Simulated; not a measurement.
A series of calculations on ZrH₄O₂F₂

### Relaxation

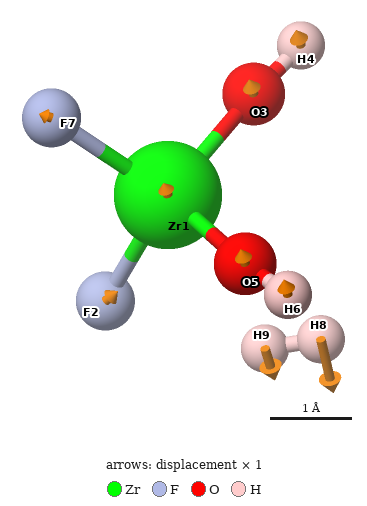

This is a relaxation of ZrH4O2F2. The starting structure is drawn; orange arrows show the displacements, at their true length. The two geometries are superimposed by the best rigid fit.

A ball-and-stick model, seen from a free direction.

The run was meant to prepare an end point of a later path (reaction) calculation, from a guessed geometry; whether the relaxed structure still is that end point isn't judged here.

Computed with an electronic-structure code, RKS BHLYP/def2-SVP. Settings: no spin polarisation; force threshold 0.03 eV/Å; at most 50 steps.

### Which element moves most?

Hydrogen: up to 0.90 Å, against 0.25 Å for oxygen.

### Describe the change and its energy.

Over 12 geometry steps the energy falls by 0.087 eV. The largest force component goes from 1.1 to 0.011 eV/Å. The forces were under the threshold at step 3 (counted from 0), but the run went on from there. The atom that moves furthest after the best rigid fit is H8 (0.90 Å). Largest moves by element: H 0.90 Å, O 0.25 Å, F 0.22 Å, Zr 0.21 Å. Among the contacts that change: Zr1–H8 3.050 → 4.062 Å, Zr1–H9 2.817 → 3.558 Å, H8–H9 0.715 → 0.754 Å, Zr1–F2 1.954 → 1.916 Å.

### Relaxation

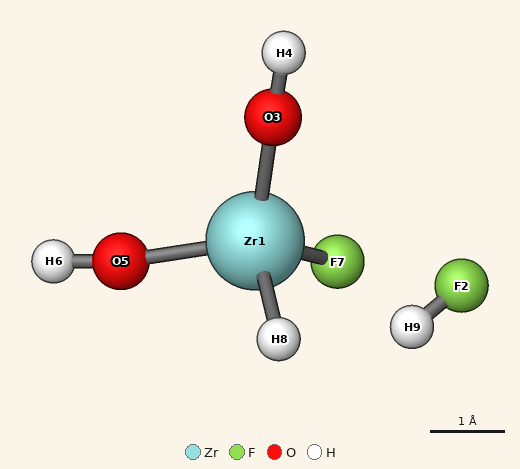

ZrH$_{4}$O$_{2}$F$_{2}$, before the relaxation. A ball-and-stick model, seen at a tilt.

The run was meant to prepare an end point of a later path (reaction) calculation, from a guessed geometry; whether the relaxed structure still is that end point isn't judged here.

Theory: RKS BHLYP/def2-SVP.

Input
```yaml
crystal:
  periodic: [false, false, false]
  atoms:
    - { symbol: Zr, position_ang: [-0.133005, 0.345898, -0.178022] }
    - { symbol: F, position_ang: [1.185067, -0.271492, 2.641214] }
    - { symbol: O, position_ang: [1.578876, -0.218437, -0.791667] }
    - { symbol: H, position_ang: [2.385759, -0.588346, -1.128387] }
    - { symbol: O, position_ang: [-1.066486, 1.338931, -1.507305] }
    - { symbol: H, position_ang: [-1.462522, 1.758356, -2.261027] }
    - { symbol: F, position_ang: [-1.260475, -1.049809, 0.46994] }
    - { symbol: H, position_ang: [0.152695, 1.587874, 1.174404] }
    - { symbol: H, position_ang: [0.947292, 0.613126, 2.54095] }
basis:
  gaussian: { orbitals: def2-SVP }
hamiltonian:
  xc: { name: BHLYP }
relax:
  f_tol: 0.03
  max_steps: 50
```

Command:
```bash
dft run input.yaml --threads 2 --pin off --max-ram 3072MiB --backend cpu --events-out ev --progress --plain --runs-dir out
```

### What does the optimiser find from here?

Over 8 accepted moves (9 points after the start) the energy falls by 5.03 kcal/mol. The largest force component goes from 0.25 to 0.012 eV/Å. The line search rejected the trial step at point 5 of the run, counted from 0. The largest move after the best rigid fit is that of F2, 0.55 Å. By element the largest moves are F 0.55 Å, H 0.40 Å, Zr 0.24 Å, O 0.24 Å. Among the contacts that change: Zr1–F2 3.173 → 2.392 Å, Zr1–H9 2.938 → 2.370 Å, Zr1–H8 1.858 → 1.932 Å, F2–H9 0.921 → 0.957 Å. New bonds form, among them: Zr1–F2 (3.17 → 2.39 Å). Bond angles that change, for instance: F7–Zr1–H8 109.4° → 117.7°, O5–Zr1–H8 103.6° → 97.4°, Zr1–O5–H6 171.7° → 177.7°. Cost: 25 s on 2 threads of Intel(R) Xeon(R) 6975P-C (Granite Rapids), with other jobs on the host, peak memory 0.25 GiB.

Final geometry:

```xyz
9

Zr   -0.0167    0.2693    0.0202
F     0.8806   -0.2129    2.1843
O     1.6576   -0.2614   -0.7229
H     2.4028   -0.6031   -1.2008
O    -0.9599    1.2444   -1.3128
H    -1.3965    1.7395   -1.9940
F    -1.2329   -1.1229    0.5120
H     0.2304    1.7267    1.2647
H     0.7619    0.7364    2.2094
```

The end point in the same view:

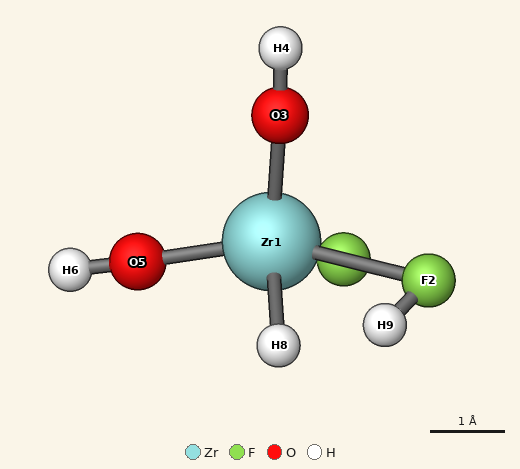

### Path

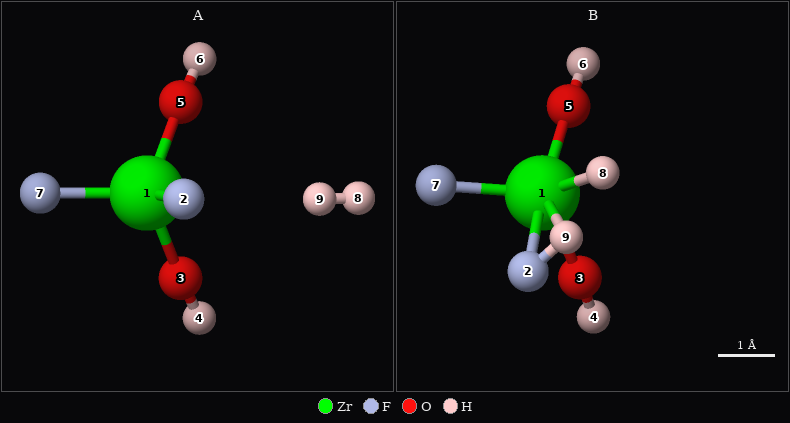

The two relaxed end points of a path for ZrH4O2F2, made up at the start of ZrH$_{2}$O$_{2}$F$_{2}$ and H2. The picture is a ball-and-stick view, seen at a tilt.

All numbers below come from RKS BHLYP/def2-SVP.

Settings: 7 movable images; climbing image; force threshold 0.05 eV/Å; iteration limit 60.

Start:
```xyz
9

Zr   -0.2286   -0.4211   -0.0995
F    -0.0290   -0.0918    1.7778
O     1.4981   -0.6127   -0.8906
H     2.3449   -0.6464   -1.3168
O    -1.2107    1.0134   -0.8878
H    -1.6393    1.7453   -1.3126
F    -1.2056   -2.0485   -0.3277
H     1.5866    2.6023    1.9163
H     1.2109    1.9756    2.1010
```

End:
```xyz
9

Zr   -0.0238    0.2683    0.0495
F     1.0774   -0.1728    2.1266
O     1.5710   -0.2812   -0.8404
H     2.2666   -0.6341   -1.3808
O    -1.0905    1.2188   -1.2059
H    -1.5904    1.7012   -1.8517
F    -1.1876   -1.1110    0.6839
H     0.3425    1.7497    1.2350
H     0.9621    0.7771    2.1438
```

**Predict the minimum-energy path and its barrier.**

Forward barrier 163.8 kJ/mol, backward barrier 2.0 kJ/mol, with image 7 at the top; the reaction energy is +161.8 kJ/mol. Breaking: H8–H9 (0.75 → 1.17 at the top → 1.47 Å). Forming: F2–H9 (2.43 → 1.04 at the top → 0.96 Å), Zr1–H8 (4.06 → 2.00 at the top → 1.93 Å), Zr1–H9 (3.56 → 2.18 at the top → 2.37 Å). The band converged in 20 iterations, with a climbing image at the top.

Energies of the converged images:

| image | path (Å) | E (kJ/mol) |
| --- | --- | --- |
| 0 | 0.00 | 0.0 |
| 1 | 0.55 | 0.3 |
| 2 | 1.11 | 1.1 |
| 3 | 1.66 | 4.6 |
| 4 | 2.22 | 17.6 |
| 5 | 2.78 | 44.2 |
| 6 | 3.33 | 97.2 |
| 7 | 3.89 | 163.8 |
| 8 | 4.35 | 161.8 |

The geometry at the top of the path:

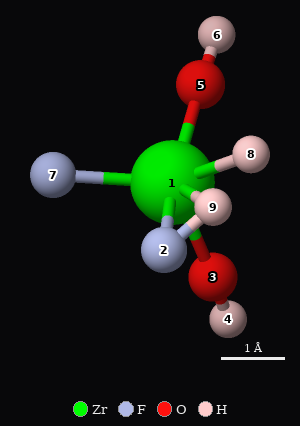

Limits of the set-up: the start holds two separate molecules, 2.4 Å apart at their closest, whose relative position is a soft coordinate and is computed without a dispersion correction.
